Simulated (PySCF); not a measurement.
## Atomic calculation for Sn⁻

Sn⁻, configuration 1s2 2s2 2p6 3s2 3p6 3d10 4s2 4p6 4d10 5s2 5p3, multiplicity 4. Computed at this level: unrestricted PBE, x2c-TZVPPall plus 1 even-tempered diffuse shell per l, spin-free X2C-1e, Gaussian nucleus (PySCF).

**Input**
```python
from pyscf import gto, scf, dft, mp, cc
import basis_set_exchange as bse
mol = gto.M(atom="Sn 0 0 0", charge=-1, spin=3, symmetry="D2h",
            basis=gto.basis.parse(bse.get_basis("x2c-TZVPPall", elements=["Sn"], fmt="nwchem", augment_diffuse=1)),
            nucmod="G")
mf = dft.UKS(mol, xc="PBE").sfx2c1e()
mf.irrep_nelec = {'Ag': (9, 9), 'B1g': (2, 2), 'B2g': (2, 2), 'B3g': (2, 2), 'B1u': (4, 3), 'B2u': (4, 3), 'B3u': (4, 3)}
mf.kernel()
```

The script is an equivalent of what the driver set up; the driver started from orbitals of its own, so the log can be shorter than this script's would be, and it computed the properties (radii, ⟨L²⟩, response) afterwards. It held the occupations shell by shell, which the script's counts by irreducible representation don't always enforce.

Hardware: 1 CPU thread, shared host.

**The program's output (extracts)**
```
damping factor = 0
level_shift factor = 0
DIIS = <class 'pyscf.scf.diis.CDIIS'>
diis_start_cycle = 1
diis_space = 10
diis_damp = 0
SCF conv_tol = 1e-09
SCF conv_tol_grad = None
number electrons alpha = 27  beta = 24
XC functionals = PBE
    J. P. Perdew, K. Burke, and M. Ernzerhof.,  Phys. Rev. Lett. 77, 3865 (1996)
    J. P. Perdew, K. Burke, and M. Ernzerhof.,  Phys. Rev. Lett. 78, 1396 (1997)
    J. P. Perdew, K. Burke, and M. Ernzerhof.,  Phys. Rev. Lett. 77, 3865 (1996)
    J. P. Perdew, K. Burke, and M. Ernzerhof.,  Phys. Rev. Lett. 78, 1396 (1997)
cycle= 1 E= -6176.08707667058  delta_E= -0.0149  |g|= 0.0454  |ddm|= 0.383
cycle= 2 E= -6176.08720743544  delta_E= -0.000131  |g|= 0.0237  |ddm|= 0.0783
cycle= 3 E= -6176.0873440551  delta_E= -0.000137  |g|= 0.00358  |ddm|= 0.0363
cycle= 4 E= -6176.08734793115  delta_E= -3.88e-06  |g|= 2.47e-05  |ddm|= 0.00544
cycle= 5 E= -6176.08734793161  delta_E= -4.64e-10  |g|= 4.56e-06  |ddm|= 9.47e-05
converged SCF energy = -6176.08734793161  <S^2> = 3.7508583  2S+1 = 4.0004291
```

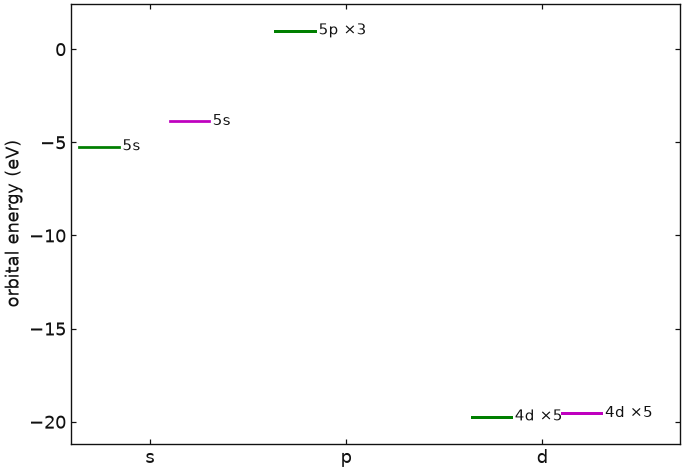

*Orbital energies of the mean field, from the top down to −19.7 eV, by angular momentum, α spin at the left of each column and β at the right; ×n counts the orbitals under one label.*

The highest filled orbital is 5p α at 0.991 eV, the lowest empty one p β at 2.41 eV. A filled level above zero isn't a property of the atom (see the remarks).

**Summary**

```tsv
quantity	value
outcome	converged; a filled orbital lies above zero
total energy	−6176.0873 hartree
⟨S²⟩	3.751
SCF iterations	5
CPU time	1.5 s (integrals apart)
```

**Remarks**

The highest filled orbital (5p, 0.991 eV) lies above zero. That is common for anions, where the functional's self-interaction leaves the outer electrons unbound; only the finite basis holds them, so such levels depend on it.
